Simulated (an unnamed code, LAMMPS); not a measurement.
# Relaxing glassy 40SiO2-28Al2O3-16Li2O-16SrO (mol %) (85 atoms), part 3 of 3

How does glassy 40SiO2-28Al2O3-16Li2O-16SrO (mol %) (85 atoms) relax, and what do bonds, charges and levels look like afterwards?

unnamed code; Kohn-Sham DFT, revPBE, PAW (set soft_2), plane waves.

The cell: 10 Si, 14 Al, 8 Li, 4 Sr and 49 O. The quench rate of 6 K/ps is many orders above laboratory rates. The starting topology of bonds comes from the classical model. The Brillouin zone is sampled at Γ only, in a cell whose shortest periodic width is 10 Å.

So far, density (g/cm³): step 5 (distances and neighbours after relaxation) 2.79.

## 6. Single point at the relaxed geometry

The electronic structure is read at the final geometry, in a run of its own.

input.yaml reads:

```yaml
crystal:
  lattice:
    - [10.3272, 0.0, 0.0]
    - [0.0, 10.3272, 0.0]
    - [0.0, 0.0, 10.3272]
  atoms:
    - { symbol: Si, position: [0.80533, 0.44739, 0.47805] }
    - { symbol: Si, position: [0.53952, 0.73157, 0.17024] }
    - { symbol: Si, position: [0.97114, 0.77839, 0.11602] }
    - { symbol: Si, position: [0.45523, 0.27134, 0.72154] }
    - { symbol: Si, position: [0.57209, 0.7908, 0.45201] }
    - { symbol: Si, position: [0.05669, 0.97559, 0.64199] }
    - { symbol: Si, position: [0.59085, 0.16483, 0.20241] }
    - { symbol: Si, position: [0.06864, 0.24702, 0.09425] }
    - { symbol: Si, position: [0.72728, 0.15673, 0.7656] }
    - { symbol: Si, position: [0.36781, 0.51098, 0.88715] }
    - { symbol: Al, position: [0.31954, 0.00167, 0.81826] }
    - { symbol: Al, position: [0.46977, 0.44891, 0.16765] }
    - { symbol: Al, position: [0.04642, 0.27789, 0.54644] }
    - { symbol: Al, position: [0.5149, 0.46972, 0.4668] }
    - { symbol: Al, position: [0.05714, 0.98452, 0.33436] }
    - { symbol: Al, position: [0.15472, 0.54454, 0.6682] }
    - { symbol: Al, position: [5.0e-05, 0.50721, 0.23848] }
    - { symbol: Al, position: [0.74519, 0.90573, 0.69076] }
    - { symbol: Al, position: [0.97786, 0.3501, 0.82323] }
    - { symbol: Al, position: [0.23747, 0.44673, 0.38657] }
    - { symbol: Al, position: [0.78628, 0.14349, 0.4542] }
    - { symbol: Al, position: [0.71058, 0.94251, 0.00805] }
    - { symbol: Al, position: [0.28635, 0.09119, 0.14794] }
    - { symbol: Al, position: [0.53683, 0.76342, 0.86437] }
    - { symbol: Li, position: [0.85919, 0.05508, 0.18571] }
    - { symbol: Li, position: [0.64559, 0.6311, 0.6608] }
    - { symbol: Li, position: [0.26614, 0.25578, 0.94735] }
    - { symbol: Li, position: [0.04347, 0.59403, 0.95053] }
    - { symbol: Li, position: [0.14012, 0.76553, 0.81189] }
    - { symbol: Li, position: [0.0943, 0.98163, 0.9754] }
    - { symbol: Li, position: [0.88933, 0.6036, 0.74323] }
    - { symbol: Li, position: [0.25118, 0.64605, 0.1178] }
    - { symbol: Sr, position: [0.91885, 0.73893, 0.48765] }
    - { symbol: Sr, position: [0.76133, 0.4529, 0.04045] }
    - { symbol: Sr, position: [0.26824, 0.76127, 0.39678] }
    - { symbol: Sr, position: [0.37861, 0.10953, 0.44979] }
    - { symbol: O, position: [0.23337, 0.57003, 0.82669] }
    - { symbol: O, position: [0.16198, 0.54781, 0.26739] }
    - { symbol: O, position: [0.22143, 0.25362, 0.14338] }
    - { symbol: O, position: [0.0475, 0.67278, 0.67503] }
    - { symbol: O, position: [0.37878, 0.36, 0.83022] }
    - { symbol: O, position: [0.97018, 0.35705, 0.15961] }
    - { symbol: O, position: [0.58399, 0.5791, 0.14651] }
    - { symbol: O, position: [0.01561, 0.82815, 0.26275] }
    - { symbol: O, position: [0.10139, 0.91473, 0.49819] }
    - { symbol: O, position: [0.06773, 0.38999, 0.67741] }
    - { symbol: O, position: [0.57632, 0.31357, 0.14103] }
    - { symbol: O, position: [0.68715, 0.76914, 0.78245] }
    - { symbol: O, position: [0.68782, 0.08052, 0.10739] }
    - { symbol: O, position: [0.16647, 0.29903, 0.43014] }
    - { symbol: O, position: [0.21889, 0.01188, 0.2862] }
    - { symbol: O, position: [0.01945, 0.09837, 0.11432] }
    - { symbol: O, position: [0.25033, 0.5468, 0.52623] }
    - { symbol: O, position: [0.66771, 0.42466, 0.40754] }
    - { symbol: O, position: [0.58844, 0.81451, 0.03336] }
    - { symbol: O, position: [0.08972, 0.77278, 0.01028] }
    - { symbol: O, position: [0.79092, 0.53743, 0.6046] }
    - { symbol: O, position: [0.42061, 0.86975, 0.81493] }
    - { symbol: O, position: [0.49654, 0.59556, 0.85174] }
    - { symbol: O, position: [0.28149, 0.05714, 0.97756] }
    - { symbol: O, position: [0.08417, 0.28262, 0.93829] }
    - { symbol: O, position: [0.92503, 0.6241, 0.13351] }
    - { symbol: O, position: [0.70138, 0.83595, 0.53362] }
    - { symbol: O, position: [0.90638, 0.05854, 0.36963] }
    - { symbol: O, position: [0.71433, 0.01407, 0.84424] }
    - { symbol: O, position: [0.7286, 0.09079, 0.61684] }
    - { symbol: O, position: [0.05043, 0.1303, 0.62351] }
    - { symbol: O, position: [0.35312, 0.48952, 0.04421] }
    - { symbol: O, position: [0.64898, 0.15765, 0.3513] }
    - { symbol: O, position: [0.52946, 0.64076, 0.50126] }
    - { symbol: O, position: [0.91316, 0.51844, 0.38421] }
    - { symbol: O, position: [0.37566, 0.13402, 0.71099] }
    - { symbol: O, position: [0.59889, 0.24682, 0.78659] }
    - { symbol: O, position: [0.4506, 0.88705, 0.46975] }
    - { symbol: O, position: [0.8495, 0.23813, 0.81063] }
    - { symbol: O, position: [0.46769, 0.34483, 0.58214] }
    - { symbol: O, position: [0.40605, 0.43973, 0.33065] }
    - { symbol: O, position: [0.16213, 0.94595, 0.75954] }
    - { symbol: O, position: [0.91493, 0.49491, 0.88088] }
    - { symbol: O, position: [0.91686, 0.90991, 0.67851] }
    - { symbol: O, position: [0.87088, 0.29656, 0.49987] }
    - { symbol: O, position: [0.44576, 0.10473, 0.21163] }
    - { symbol: O, position: [0.38601, 0.741, 0.19042] }
    - { symbol: O, position: [0.85487, 0.87395, 0.06414] }
    - { symbol: O, position: [0.62216, 0.78505, 0.29694] }
kpoints:
  mp_grid: { grid: [1, 1, 1] }
hamiltonian:
  xc: revpbe
scf:
  occupations: { method: fixed }
output:
  forces: true
  stress: true
  populations: true
  dos:
    method: { smearing: { sigma: 0.15 } }
    de: 0.1
    projected: { site_lists: { Al: [Al], Li: [Li], O: [O], Si: [Si], Sr: [Sr] } }
  eigenvalues: true
  write_density: true
  write_potential: true
  volumetric_format: npy
  elf: true
```

Run with:

```console
dft run input.yaml --threads 4 --pin off --max-ram 8192MiB --backend cpu --events-out ev --progress --plain --runs-dir out
```

Numbers of over 12 decimals in the logs are rounded to 6 here.

What it wrote:

```text
[...]
Crystal: 85 atoms, lattice volume = 1101.407 Å³
Basis set: ecut = 420 eV, 21559 PW (Γ), exchange–correlation on 144×144×144 points (8 copies of the dense FFT grid, shifted against one another)
Bands: 305, of which v1, the nominal top of the filled ones, is band 220 counted from 1 (219 counted from 0)
Symmetry: 1 space group operations
[...]
k-points: 1
[...]
SCF iter   1: F=—  HF=-57753.177866 eV  |F-HF|=—  |Δ(HF+E_count)|=         —  Δρ=3.61e-3  dr2=1.74e-1  ethr=1.77e-3  ⟨swp⟩=5.0  Hψ=1173  notcnv=0  defer=80
[...]
SCF iter   9: F=-57753.176561 eV  HF=-57753.176561 eV  |F-HF|=9.54e-8  |Δ(HF+E_count)|=   5.11e-7  Δρ=1.72e-6  dr2=4.06e-8  ethr=2.27e-11  ⟨swp⟩=20.0  Hψ=3393  notcnv=0
SCF 1 converged in 9 iterations: F = -57753.176561 eV  dr2 = 4.06e-8
[...]
SCF converged after 9 iterations
Free energy (F): -57753.176561 eV
[...]
Internal energy: -57753.176561 eV  (E = F + TS)
E sigma→0 (E₀):  -57753.176561 eV
Fermi energy:    3.891403 eV
[...]
--- Forces (eV/Å), atoms counted from 1 ---
  atom   1  Si     0.00541306     0.00292260    -0.01266426
  atom   2  Si     0.00622138    -0.00213142     0.00228604
  atom   3  Si     0.03466357    -0.01524761    -0.04900125
  atom   4  Si     0.00277682     0.00274418     0.02210273
  atom   5  Si     0.00187922     0.01933176    -0.00245486
  atom   6  Si     0.01264291     0.01039008     0.01781061
  atom   7  Si     0.00168224    -0.00080482    -0.00940600
  atom   8  Si     0.00482788    -0.00542174     0.01450461
  atom   9  Si     0.00414819    -0.01975343    -0.01366761
  atom  10  Si     0.01612315    -0.00429958    -0.00676196
  atom  11  Al     0.00644523    -0.00989080    -0.01126114
  atom  12  Al     0.01811034     0.00412820    -0.01021614
  atom  13  Al     0.00967644    -0.00730254    -0.00234270
  atom  14  Al     0.00747644     0.01234364    -0.00858043
[...]
atom  84  O     -0.03028306     0.01940176     0.00225370
  atom  85  O     -0.01069389    -0.00047918    -0.00199275
  max |Σ_I F_I| component: 1.98e-4 eV/Å
--- Stress (GPa, compression-positive) ---
        1.283453      -0.121910       0.415963
       -0.121918       0.269211       1.345016
        0.415962       1.345009      -0.853632
  P = ⅓ Tr σ = 0.2330 GPa (2.330 kbar)
--- Band table (eV) ---
[...]
--- Löwdin populations: 85 sites ---
  site symbol       q [e]
     0     Si      2.3352
     1     Si      2.3131
     2     Si      2.3700
[...]
84      O      6.7942
  spilling = 0.011041 (of n_electrons = 440.000000)
```

The job ended after 9.1 s (4 threads of Intel Xeon Platinum 8375C at 2.90GHz (Ice Lake), shared host; peak memory 1.5 GiB).

The run gave:

* free energy: -57753.1766 eV
* free energy per atom: -679.4491 eV/atom
* SCF cycles: 9
* pressure: 0.233 GPa
* r.m.s. force component: 0.01019 eV/Å
* longest force: 0.06193 eV/Å
* Fermi energy: 3.891 eV
* gap (highest filled to lowest empty level): 4.039 eV
* spilling of the projection: 0.01104

Löwdin charges by element and coordination (they lack the spilled electrons, 0.057 e an atom on average):

| element | coordination | atoms | mean charge (e) | spread | least | most |
| --- | --- | --- | --- | --- | --- | --- |
| Al | all | 14 | 1.30 | 0.048 | 1.20 | 1.39 |
| Al | 4 | 13 | 1.30 | 0.0498 | 1.20 | 1.39 |
| Al | 5 | 1 | 1.30 | 0 | 1.30 | 1.30 |
| Li | all | 8 | 0.817 | 0.0209 | 0.784 | 0.843 |
| Li | 3 | 1 | 0.784 | 0 | 0.784 | 0.784 |
| Li | 4 | 6 | 0.821 | 0.0195 | 0.788 | 0.843 |
| Li | 5 | 1 | 0.823 | 0 | 0.823 | 0.823 |
| O | all | 49 | -0.900 | 0.0728 | -1.15 | -0.794 |
| O | 2 | 6 | -0.837 | 0.0392 | -0.912 | -0.794 |
| O | 3 | 29 | -0.885 | 0.0513 | -1.02 | -0.804 |
| O | 4 | 13 | -0.957 | 0.0845 | -1.15 | -0.870 |
| O | 5 | 1 | -0.994 | 0 | -0.994 | -0.994 |
| Si | all | 10 | 1.68 | 0.0324 | 1.63 | 1.74 |
| Sr | all | 4 | 1.86 | 0.0137 | 1.85 | 1.89 |
| Sr | 5 | 1 | 1.89 | 0 | 1.89 | 1.89 |
| Sr | 7 | 2 | 1.86 | 0.0033 | 1.85 | 1.86 |
| Sr | 8 | 1 | 1.85 | 0 | 1.85 | 1.85 |

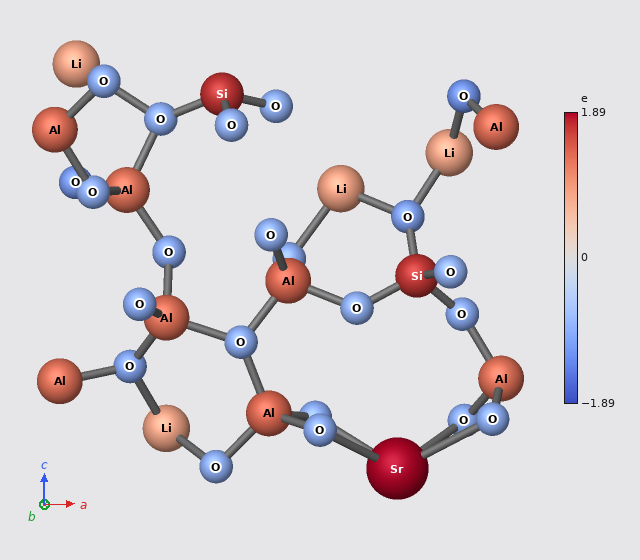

Atoms coloured by Löwdin charge. Drawn is a slice 5 Å thick, seen along the normal of the ac plane.

States in the cell by windows of 1 eV, zero at the Fermi level; the larger projections on atomic orbitals stand beside the total:

| from (eV) | to (eV) | total | O p |
| --- | --- | --- | --- |
| -14 | -13 | 0.8 | 0.0 |
| -13 | -9 | 0.0 | 0.0 |
| -9 | -8 | 2.4 | 1.6 |
| -8 | -7 | 9.8 | 6.7 |
| -7 | -6 | 13.3 | 9.5 |
| -6 | -5 | 25.2 | 19.3 |
| -5 | -4 | 32.8 | 25.9 |
| -4 | -3 | 43.8 | 36.6 |
| -3 | -2 | 57.7 | 52.3 |
| -2 | -1 | 63.9 | 60.4 |
| -1 | 0 | 44.1 | 42.2 |
| 0 | 1 | 1.1 | 1.0 |
| 1 | 3 | 0.0 | 0.0 |
| 3 | 4 | 0.8 | 0.0 |
| 4 | 5 | 1.2 | 0.0 |

With fixed occupations the program's Fermi level is the highest filled level; weight inside the gap is the broadening of levels at its edges.

Between -26 and -14 eV lie 121 more states.

The stored curve holds about 416 of the 440 electrons; the rest, give or take the few that broadening carries across the Fermi level, lie in deeper levels below its range.

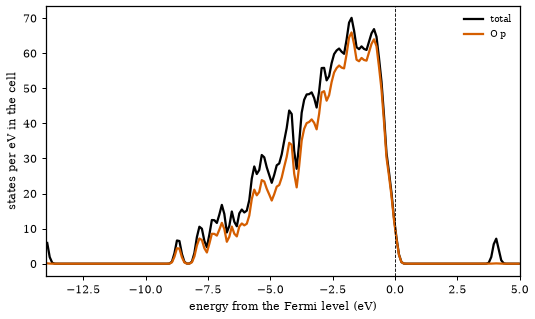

Total and projected density of states, with the broadening of the input.

The levels nearest the highest filled one (over half full), pooled over k-points and spins:

| level less the highest filled one (eV) | occupation |
| --- | --- |
| -0.448 | 2 |
| -0.403 | 2 |
| -0.273 | 2 |
| -0.211 | 2 |
| -0.177 | 2 |
| 0 | 2 |
| 4.04 | 0 |
| 5.75 | 0 |
| 5.81 | 0 |
| 5.93 | 0 |
| 6.06 | 0 |
| 6.10 | 0 |

Mean Löwdin charges: Al +1.30, Li +0.82, O -0.90, Si +1.68, Sr +1.86 e (they miss 1.1 % of the electrons, so they add up to more than the cell's charge).

A closer look about Li31, which has 3 bonded neighbours where the commonest count for Li is 4: 11 atoms, nearest first, numbered in the order of the input, with positions taken from that point.

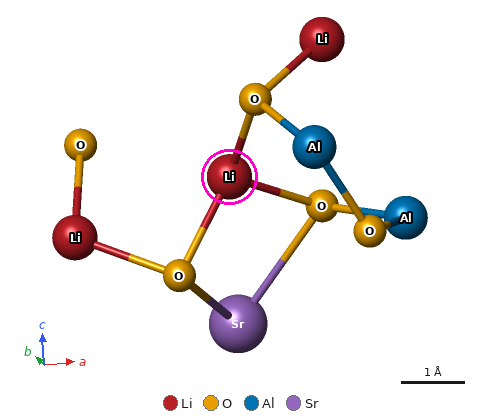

The atoms of the table, within 3.0 Å (arrows a, b, c point along x, y, z); some may hide others; the central atom is ringed.

| atom | x | y | z | distance (Å) | bonds | Löwdin charge (e) |
| --- | --- | --- | --- | --- | --- | --- |
| Li31 | 0.00 | 0.00 | 0.00 | 0.00 | 3 | 0.78 |
| O79 | 0.26 | -1.12 | 1.42 | 1.83 | 4 | -1.15 |
| O57 | -1.02 | -0.68 | -1.43 | 1.88 | 4 | -1.00 |
| O40 | 1.63 | 0.71 | -0.70 | 1.92 | 4 | -1.11 |
| Li28 | 1.59 | -0.10 | 2.14 | 2.67 | 4 | 0.81 |
| Li26 | -2.52 | 0.28 | -0.85 | 2.67 | 5 | 0.82 |
| O48 | -2.09 | 1.71 | 0.41 | 2.73 | 3 | -0.95 |
| Al19 | 0.91 | -2.62 | 0.83 | 2.89 | 4 | 1.28 |
| Al16 | 2.74 | -0.61 | -0.77 | 2.91 | 4 | 1.24 |
| O46 | 1.84 | -2.21 | -0.68 | 2.95 | 3 | -0.87 |
| Sr33 | 0.30 | 1.40 | -2.64 | 3.00 | 7 | 1.86 |

The column of bonds counts only the pairs O-Al within 2.33 Å, O-Si within 2.08 Å, O-Li within 2.58 Å, O-Sr within 3.27 Å; other neighbours, such as metal atoms beside each other in a compound, aren't counted, and periodic images can show an atom twice.

## 7. Summary of results

```
energy change in the relaxation                  : -40.58 meV/atom
r.m.s. displacement                              : 0.1375 Å
largest displacement                             : 0.3411 Å
free energy per atom                             : -679.4491 eV/atom
pressure                                         : 0.233 GPa
r.m.s. force component                           : 0.01019 eV/Å
gap (highest filled to lowest empty level) : 4.039 eV
wall time of the 3 DFT runs                      : 63 s
```

**Reading.** Relaxation lowers the energy by 40.6 meV/atom and moves atoms by 0.14 Å r.m.s.; the r.m.s. force component goes from 0.75 to 0.010 eV/Å. By the final cutoffs 1 of 154 bonded pairs parted and 3 joined. First to last step the energy falls by 3.449 eV; the largest move, 0.34 Å, is that of O59. The O-Sr bonds change most in mean length: from 2.723 Å (spread 0.195) to 2.665 Å (spread 0.208), and their number from 26 to 27. Counting bonds as in the table, 93 % of Al atoms have 4, 75 % of Li atoms have 4, 59 % of O atoms have 3 and all Si atoms have 4 bonded neighbours. 74 % of the oxygens bridge two formers (Si and Al) and 14 % are non-bridging; 12 % join three. Between filled and empty levels lie 4.04 eV (at Γ alone); a semilocal functional tends to put such gaps too low. In a disordered cell it changes from sample to sample, and tail or defect levels can set it.

**Limits.** The network of bonds at the start is that of the classical potential that made the cell; in DFT 1 of its 154 bonded pairs passed out of the cutoffs and 3 came within them.

[Logs are printed without paths, hosts, clocks, repeated set-up lines and the standing remarks that a program may print on its own settings, such as how far it seeks lower states.]

[Hosts, paths, dates, database ids (printed as entryN), source tags and the programs' standing remarks are cut or masked in the printed files.]
